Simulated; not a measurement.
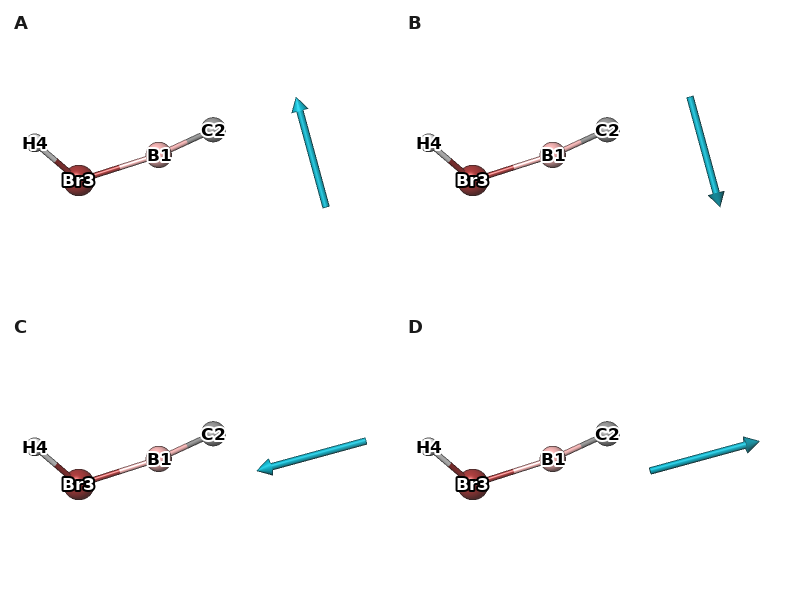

The same molecule four times, each with an arrow. Charge 0, doublet. Computed geometry: PBE-D4/def2-SVP optimisation. No frequency run is at hand to confirm it as a minimum. Level of theory: UKS PBE-D4/def2-SVP.

Which arrow points along the dipole moment, from the negative to the positive end?

C. The dipole moment is 6.01 D; it points from the side of C2 to the side of H4 (the outermost atoms at the two ends).

Time and hardware: the run behind this (4 atoms in its input) took 36 s on 2 threads of Arm Neoverse V2. The host was shared, so the time is rough. The program was a development build.
